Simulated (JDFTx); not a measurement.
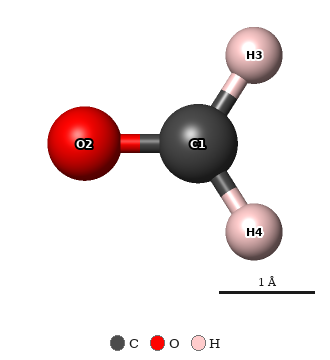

The structure (ball-and-stick view of the molecule without its box, seen at a tilt; atoms are numbered from 1 in the order of the input). An atom can appear more than once, as a periodic image.

**Solvation calculation, with input and output: CH₂O**

CH₂O (4 atoms in the cell), computed with Kohn-Sham DFT of a periodic cell, PBE, PseudoDojo-SR-PBE-0.5-standard, no spin polarisation (JDFTx 1.7.0 (patched build)).

What the program printed
```
*************** JDFTx 1.7.0 (patched build) ***************

Input parsed successfully to the following command list (including defaults):
[... the input with its defaults ...]

---------- Setting up symmetries ----------

Found 48 point-group symmetries of the bravais lattice
Found 1 space-group symmetries with basis
Applied RMS atom displacement 0 bohrs to make symmetries exact.

---------- Initializing the Grid ----------
R =
[       20.787            0            0  ]
[            0       20.787            0  ]
[            0            0       20.787  ]
unit cell volume = 8982.03
G =
[   0.302265          0          0  ]
[          0   0.302265          0  ]
[          0          0   0.302265  ]
Minimum fftbox size, Smin = [  124  124  124  ]
Chosen fftbox size, S = [  126  126  126  ]

---------- Exchange Correlation functional ----------
Initalized PBE GGA exchange.
Initalized PBE GGA correlation.

---------- Setting up pseudopotentials ----------
Width of ionic core gaussian charges (only for fluid interactions / plotting) set to 0.274221

Reading pseudopotential file 'pseudo/C.upf':
  'C' pseudopotential, 'PBE' functional
  Generated using ONCVPSP code by D. R. Hamann
  4 valence electrons, 2 orbitals, 4 projectors, 1001 radial grid points, with lMax = 1
    2S    l: 0   occupation:  2.0   eigenvalue: -0.505335
    2P    l: 1   occupation:  2.0   eigenvalue: -0.194238
  Core radius for overlap checks: 1.21 bohrs.

Reading pseudopotential file 'pseudo/O.upf':
  'O' pseudopotential, 'PBE' functional
  Generated using ONCVPSP code by D. R. Hamann
  6 valence electrons, 2 orbitals, 5 projectors, 936 radial grid points, with lMax = 2
    2S    l: 0   occupation:  2.0   eigenvalue: -0.880572
    2P    l: 1   occupation:  4.0   eigenvalue: -0.331869
  Core radius for overlap checks: 1.39 bohrs.

Reading pseudopotential file 'pseudo/H.upf':
  'H' pseudopotential, 'PBE' functional
  Generated using ONCVPSP code by D. R. Hamann
  1 valence electrons, 1 orbitals, 3 projectors, 1001 radial grid points, with lMax = 1
    1S    l: 0   occupation:  1.0   eigenvalue: -0.238602
  Core radius for overlap checks: 0.96 bohrs.

Initialized 3 species with 4 total atoms.

Folded 1 k-points by 1x1x1 to 1 k-points.

---------- Setting up k-points, bands, fillings ----------
No reducable k-points.
Computing the number of bands and number of electrons
Calculating initial fillings.
nElectrons:  12.000000   nBands: 6   nStates: 1

----- Setting up reduced wavefunction bases (one per k-point) -----
average nbasis = 116681.000 , ideal nbasis = 116773.041

---------- Setting up ewald sum ----------
Optimum gaussian width for ewald sums = 6.582006 bohr.
Real space sum over 1331 unit cells with max indices [  5  5  5  ]
Reciprocal space sum over 2197 terms with max indices [  6  6  6  ]

---------- Allocating electronic variables ----------
Reading eigenvalues from 'vacuum.eigenvals'.
Initializing wave functions:  reading from 'vacuum.wfns'
----- createFluidSolver() ----- (Fluid-side solver setup)
   Initializing fluid molecule 'H2O'
     Initializing site 'O'
       Electron density: proportional to exp(-r/0.36935)*erfc((r-0.51523)/0.36823) with norm 6.826
       Charge density: gaussian nuclear width 0.478731 with net site charge 0.826
       Polarizability: cuspless exponential with width 0.32 and norm 3.73
       Hard sphere radius: 2.57003 bohrs
       Positions in reference frame:
         [ +0.000000 +0.000000 +0.000000 ]
     Initializing site 'H'
       Electron density: proportional to exp(-r/0.34641)*erfc((r-0)/0.390882) with norm 0.587
       Charge density: gaussian nuclear width 0.377945 with net site charge -0.413
       Polarizability: cuspless exponential with width 0.39 and norm 3.3
       Positions in reference frame:
         [ +0.000000 -1.441945 +1.122523 ]
         [ +0.000000 +1.441945 +1.122523 ]
     Net charge: 0   dipole magnitude: 0.927204
     Initializing spherical shell mfKernel with radius 2.61727 Bohr
     deltaS corrections:
       site 'O': -7.54299
       site 'H': -6.83917

Correction to mu due to finite nuclear width = -0.000631229
   Cavity determined by rhoMin: 0.0001  rhoMax: 0.0015
   Effective cavity tension: 7.06535e-06 Eh/bohr^2 and pressure: -2.71914e-06 Eh/bohr^3 to account for cavitation and dispersion.

-------- Electronic minimization -----------
	Linear fluid (dielectric constant: 78.4) occupying 0.946281 of unit cell:	Completed after 18 iterations at
ElecMinimize: Iter:   0  Etot: -22.883294264030418  |grad|_K:  2.916e-05  alpha:  1.000e+00
	Linear fluid (dielectric constant: 78.4) occupying 0.946540 of unit cell:	Completed after 7 iterations at
	Linear fluid (dielectric constant: 78.4) occupying 0.946543 of unit cell:	Completed after 0 iterations at
ElecMinimize: Iter:   1  Etot: -22.883895842922382  |grad|_K:  2.045e-05  alpha:  1.011e+00  linmin: -4.589e-03
	Linear fluid (dielectric constant: 78.4) occupying 0.946704 of unit cell:	Completed after 7 iterations at
	Linear fluid (dielectric constant: 78.4) occupying 0.946650 of unit cell:	Completed after 2 iterations at
ElecMinimize: Iter:   2  Etot: -22.884088613164021  |grad|_K:  1.241e-05  alpha:  6.747e-01  linmin:  2.674e-03
	Linear fluid (dielectric constant: 78.4) occupying 0.946674 of unit cell:	Completed after 1 iterations at
	Linear fluid (dielectric constant: 78.4) occupying 0.946672 of unit cell:	Completed after 0 iterations at
ElecMinimize: Iter:   3  Etot: -22.884154718700465  |grad|_K:  8.331e-06  alpha:  6.160e-01  linmin: -1.051e-02
	Linear fluid (dielectric constant: 78.4) occupying 0.946691 of unit cell:	Completed after 2 iterations at
	Linear fluid (dielectric constant: 78.4) occupying 0.946688 of unit cell:	Completed after 0 iterations at
ElecMinimize: Iter:   4  Etot: -22.884179744099299  |grad|_K:  4.594e-06  alpha:  5.247e-01  linmin: -8.098e-02
	Linear fluid (dielectric constant: 78.4) occupying 0.946705 of unit cell:	Completed after 0 iterations at
	Linear fluid (dielectric constant: 78.4) occupying 0.946712 of unit cell:	Completed after 0 iterations at
ElecMinimize: Iter:   5  Etot: -22.884191423621289  |grad|_K:  3.251e-06  alpha:  7.383e-01  linmin:  5.447e-06
	Linear fluid (dielectric constant: 78.4) occupying 0.946724 of unit cell:	Completed after 0 iterations at
	Linear fluid (dielectric constant: 78.4) occupying 0.946720 of unit cell:	Completed after 0 iterations at
ElecMinimize: Iter:   6  Etot: -22.884194974082497  |grad|_K:  2.050e-06  alpha:  5.210e-01  linmin: -6.739e-02
	Linear fluid (dielectric constant: 78.4) occupying 0.946719 of unit cell:	Completed after 0 iterations at
	Linear fluid (dielectric constant: 78.4) occupying 0.946719 of unit cell:	Completed after 0 iterations at
ElecMinimize: Iter:   7  Etot: -22.884197082841396  |grad|_K:  1.438e-06  alpha:  6.679e-01  linmin:  1.119e-06
	Linear fluid (dielectric constant: 78.4) occupying 0.946713 of unit cell:	Completed after 0 iterations at
	Linear fluid (dielectric constant: 78.4) occupying 0.946714 of unit cell:	Completed after 0 iterations at
ElecMinimize: Iter:   8  Etot: -22.884197941235094  |grad|_K:  9.635e-07  alpha:  5.931e-01  linmin:  6.289e-06
	Linear fluid (dielectric constant: 78.4) occupying 0.946711 of unit cell:	Completed after 0 iterations at
	Linear fluid (dielectric constant: 78.4) occupying 0.946713 of unit cell:	Completed after 0 iterations at
ElecMinimize: 	Step increased Etot by 4.359516e-07, reducing alpha to 2.148014e-02.
	Linear fluid (dielectric constant: 78.4) occupying 0.946714 of unit cell:	Completed after 0 iterations at
ElecMinimize: 	Step increased Etot by 6.251576e-07, reducing alpha to 2.148014e-03.
	Linear fluid (dielectric constant: 78.4) occupying 0.946714 of unit cell:	Completed after 0 iterations at
ElecMinimize: 	Step increased Etot by 6.484038e-07, reducing alpha to 2.148014e-04.
ElecMinimize: 	Step failed to reduce Etot after 3 attempts. Quitting step.
ElecMinimize: 	Undoing step.
	Linear fluid (dielectric constant: 78.4) occupying 0.946714 of unit cell:	Completed after 0 iterations at
ElecMinimize: 	Step failed: resetting search direction.
ElecMinimize: Iter:   9  Etot: -22.884197292567574  |grad|_K:  9.701e-07  alpha:  2.148e-04
	Linear fluid (dielectric constant: 78.4) occupying 0.946712 of unit cell:	Completed after 0 iterations at
	Linear fluid (dielectric constant: 78.4) occupying 0.946713 of unit cell:	Completed after 0 iterations at
ElecMinimize: Iter:  10  Etot: -22.884197614308825  |grad|_K:  5.962e-07  alpha:  4.884e-01  linmin: -3.767e-07
	Linear fluid (dielectric constant: 78.4) occupying 0.946712 of unit cell:	Completed after 0 iterations at
	Linear fluid (dielectric constant: 78.4) occupying 0.946712 of unit cell:	Completed after 0 iterations at
ElecMinimize: Iter:  11  Etot: -22.884197779923046  |grad|_K:  4.025e-07  alpha:  6.656e-01  linmin:  1.127e-05
ElecMinimize: Converged (|Delta Etot|<1.000000e-06 for 2 iters).
Setting wave functions to eigenvectors of Hamiltonian
WARNING: the partial cores' own exchange and correlation, taken off the total, pulls at atoms by up to 1.0e-04 Eh/a0
   and adds 0.000 GPa to the pressure: cores overlap, or the grid is coarse for them. See exc-core.

# Ionic positions in lattice coordinates:
ion C   0.494236360000000   0.526354550000000   0.502300000000000 1
ion O   0.557400000000000   0.576045450000000   0.575445450000000 1
ion H   0.444963640000000   0.577436360000000   0.430736360000000 1
ion H   0.481372730000000   0.426381820000000   0.501918180000000 1

# Forces in Cartesian coordinates:
force C  -0.014224425227906  -0.011234643804486  -0.016451575177956 1
force O   0.013863525429457   0.011073309298359   0.016194042083199 1
force H  -0.001401590331900   0.001435504807564  -0.002036023438119 1
force H  -0.000369430213675  -0.002787268830048  -0.000028393486771 1

# Energy components:
   A_diel =       -0.0052856677672466
   Eewald =        8.1263940920950990
       EH =       26.7708646046851690
     Eloc =      -64.8774167451645667
      Enl =       -3.0058369855041924
      Exc =       -6.9567137161119179
 Exc_core =        0.8127628920768648
       KE =       16.2510337457677529
-------------------------------------
     Etot =      -22.8841977799230456

IonicMinimize: Iter:   0  Etot: -22.884197779923046  |grad|_K:  9.955e-03
IonicMinimize: None of the convergence criteria satisfied after 0 iterations.

#--- Lowdin population analysis ---
# oxidation-state C +0.222
# oxidation-state O -0.338
# oxidation-state H +0.175 +0.175

Dumping 'fluid.eigStats' ...
	eMin: -0.979036 at state 0 ( [ +0.000000 +0.000000 +0.000000 ] spin 0 )
	HOMO: -0.220201 at state 0 ( [ +0.000000 +0.000000 +0.000000 ] spin 0 )
	mu  : unavailable
	LUMO: unavailable
	eMax: -0.220201 at state 0 ( [ +0.000000 +0.000000 +0.000000 ] spin 0 )
	HOMO-LUMO gap: unavailable
	Optical gap  : unavailable
Done!
```

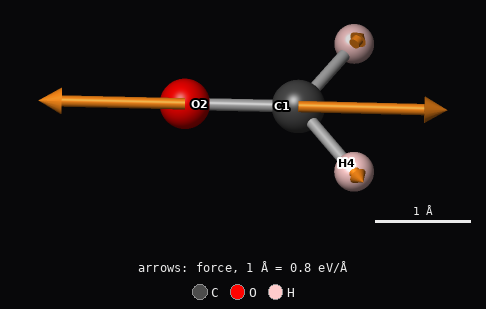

Forces on the atoms as orange arrows (ball-and-stick view of the molecule without its box, seen at a tilt; atoms are numbered from 1 in the order of the input). The largest act on C1 (1.26 eV/Å); O2 (1.24 eV/Å). The geometry is not a stationary point of this energy.

The run was set up as follows.

The input
```
include H2CO.lattice
coords-type Lattice
include H2CO.ionpos

ion-species pseudo/C.upf
ion-species pseudo/O.upf
ion-species pseudo/H.upf
elec-cutoff 42
elec-ex-corr gga-PBE
kpoint-folding 1 1 1
elec-n-bands 6
electronic-minimize nIterations 100 energyDiffThreshold 1e-06
fluid LinearPCM
pcm-variant SCCS_g09beta
fluid-solvent H2O
fluid-minimize nIterations 200 knormThreshold 1e-10
initial-state vacuum.$VAR
core-overlap-check none
forces-output-coords Cartesian

dump-name fluid.$VAR
dump End Ecomponents EigStats BandEigs Kpoints Forces
```

File H2CO.lattice
```
lattice \
   20.7869873709     0.0000000000     0.0000000000 \
    0.0000000000    20.7869873709     0.0000000000 \
    0.0000000000     0.0000000000    20.7869873709
```

File H2CO.ionpos
```
ion C      0.4942363600     0.5263545500     0.5023000000 1
ion O      0.5574000000     0.5760454500     0.5754454500 1
ion H      0.4449636400     0.5774363600     0.4307363600 1
ion H      0.4813727300     0.4263818200     0.5019181800 1
```

Launched with:
```bash
jdftx -c 1 -i fluid.in -o fluid.out
```

Key numbers

```csv
quantity,value
outcome,converged
electrons treated,12
free energy,−622.7107 eV
largest force (length of the vector),1.259 eV/Å
hardware,"1 thread of Arm Neoverse V2, 24 GiB of memory available, shared host"
wall time,81 s
peak memory,0.69 GiB
```

Notes on the run: WARNING: the partial cores' own exchange and correlation, taken off the total, pulls at atoms by up to 1.0e-04 Eh/a0. Points of doubt noted for this run: forces on coarse density grid.
